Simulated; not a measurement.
Input

```
crystal:
  lattice:
    - [3.6961359909, 0.0, 0.0]
    - [-1.8480679954, 3.200947664, 0.0]
    - [0.0, 0.0, 20.3851452595]
  atoms:
    - { symbol: P, position: [0.3333333333, 0.6666666667, 0.2915148533] }
    - { symbol: Sb, position: [0.6666666667, 0.3333333333, 0.2207489789] }
    - { symbol: P, position: [0.6666666667, 1.3333333333, 0.5707658744] }
    - { symbol: Sb, position: [1.0, 1.0, 0.5] }
basis:
  ecutwfc: 420
kpoints:
  mp_grid: { grid: [9, 9, 1] }
hamiltonian:
  xc: pbe
  dispersion: d3bj
scf:
  occupations: { method: gaussian, width: 0.05 }
output:
  forces: true
  eigenvalues: true
  write_density: true
  write_potential: true
  elf: true
  volumetric_format: npy
efield:
  axis: 3
  dipole_correction: true
  ramp_width: 0.04
```

Run with:

```sh
dft run input.yaml --threads 1 --pin off --max-ram 3072MiB --backend cpu --events-out ev --progress --plain --runs-dir out
```

Computed with DFT PBE+D3(BJ), scalar-relativistic, plane waves, PAW.

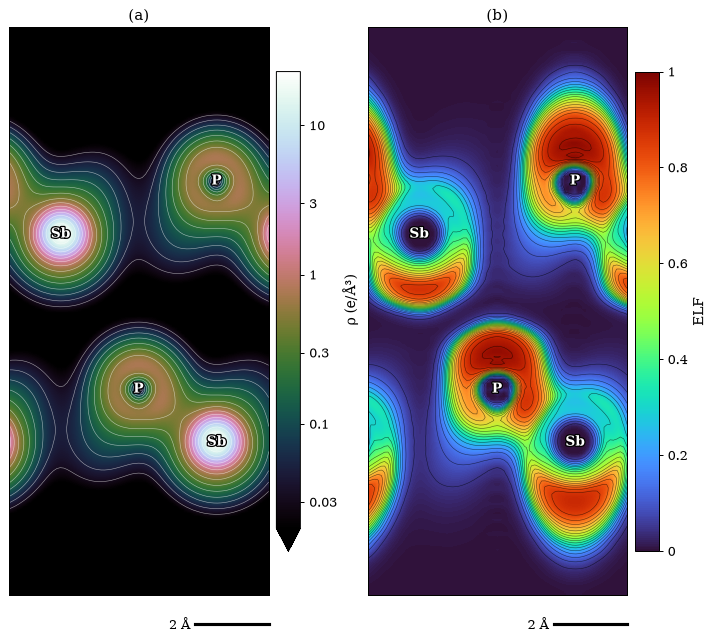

SbP (slab). (a) valence electron density; (b) ELF on the (110) plane of the calculation cell, a cut from vacuum to vacuum.

Core electrons are frozen (PAW), so the fields are smoothed inside the atomic spheres.

### What do the fields say about this system?

The plane passes through P and Sb nuclei. Sb–P (2.58 Å): ρ at the midpoint is about 0.5 e/Å³; the ELF peaks at about 0.85 in the valence shell of P, 0.9 Å from its nucleus, and is about 0.70 at the midpoint. The density dies away to nearly zero in the vacuum. The ELF also peaks beside P and Sb, away from the bonds: lone-pair regions.

The PBE+D3(BJ) single point behind this (4 atoms in its input) took 7 s of wall time on one thread of Arm Neoverse V2, with a peak memory of 0.39 GiB. The host was shared with other jobs. The program was a development build.
